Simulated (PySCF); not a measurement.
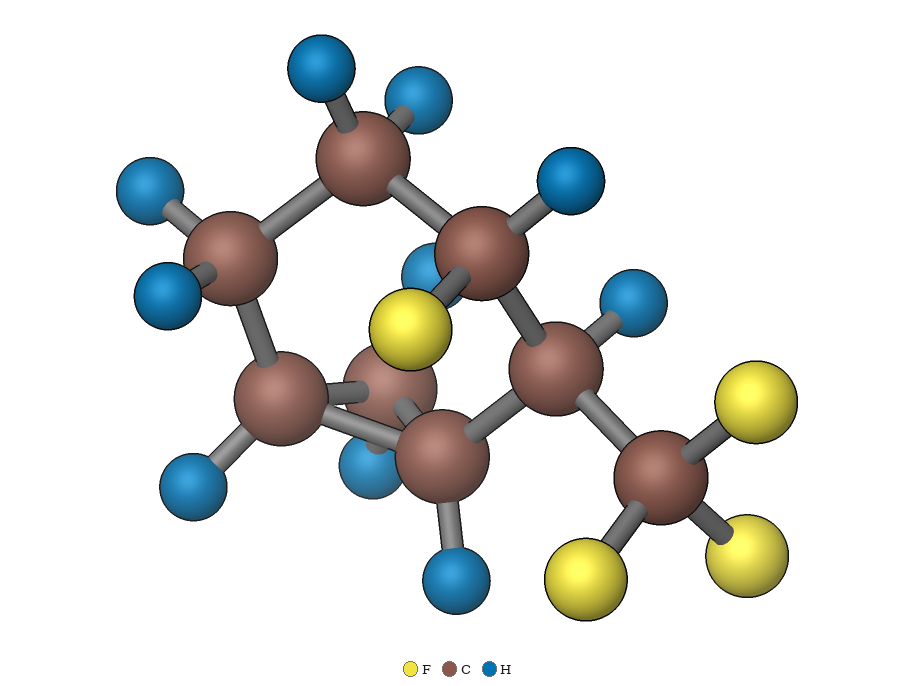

The geometry was computed by an optimisation with PBE0-D3(BJ)/def2-SVP. No frequency run is at hand to confirm it as a minimum. Level of theory: PBE0/pcSseg-1 in chloroform (IEF-PCM) (PySCF 2.14.0).

Computed properties:

The species is C₈H₁₀F₄ (`F[C@@H]1CC[C@H]2C[C@H]2[C@@H]1C(F)(F)F`).
- dipole moment: 3.91 D
- HOMO energy (Kohn–Sham orbital): −7.96 eV
- LUMO energy (Kohn–Sham orbital): 1.40 eV
- HOMO–LUMO gap: 9.36 eV

Timing: the PBE0/pcSseg-1 NMR shielding run behind this (22 atoms in its input) took 90 s of wall time on one thread of Intel Xeon Platinum 8488C, with a peak memory of 1.3 GiB. The host was shared with other jobs, which can slow a run.
